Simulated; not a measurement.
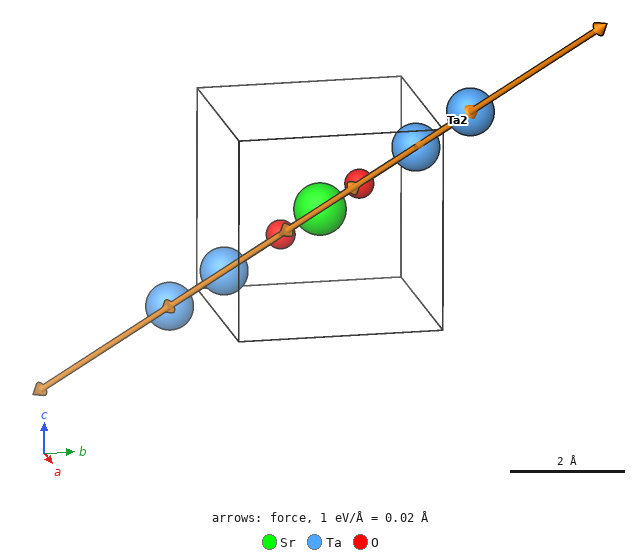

Starting geometry of crystalline SrTa2O2 (a generated structure, set up in R-3m) (coarse preliminary run) with the computed forces as orange arrows. Style: ball-and-stick. Shown: the cell of the calculation, slightly off an axis.

The calculation used DFT PBE, scalar-relativistic, plane waves, PAW. Settings: plane-wave cutoff 420 eV; k-point mesh 6 × 6 × 6; occupations gaussian; smearing width 0.1 eV; no spin polarisation; cell and atoms relaxed; force threshold 0.04 eV/Å; at most 70 steps.

Question: Is this structure relaxed? If not, where do the atoms go?

Answer: It isn't relaxed: the largest force vector, on Ta atoms, is 177.73 eV/Å. The atoms end up moving mostly along the starting forces (cosine between the two patterns 0.91). The energy falls by 162.029 eV per cell of the calculation in 29 accepted moves (33 points after the start). The largest force component goes from 180 to 0.031 eV/Å. Pressure: 1035.14 GPa at the start and 0.07 GPa at the end. The line search rejected the trial step at point 26 of the run, counted from 0. At 3 points the geometry stayed and the basis and grid were re-selected for the new cell (energy shift of 4.390 eV per cell of the calculation at most each time). The largest moves relative to the cell, 1.07 Å, are those of Ta atoms. Largest moves by element: Ta 1.07 Å, O 0.31 Å. Sr stays in place. Cell: a = b = c 3.655 → 5.590 Å (+52.9 %), α 89.7° → 60.9°, β 89.7° → 60.9°, γ 89.7° → 60.9°. Volume +157.8 %. Some distances before and after: Ta–Ta 1.408 → 5.147 Å, Sr–Ta 3.461 → 5.841 Å, Sr–Ta 2.476 → 4.227 Å, O–Sr 1.015 → 2.485 Å. Near contacts open: Ta–Ta (1.41 → 5.15 Å). The space group stays R-3m (No. 166). The run took 3.4 min on 1 thread of Intel(R) Xeon(R) Processor @ 2.70GHz, with other jobs on the host, peak memory 0.47 GiB.
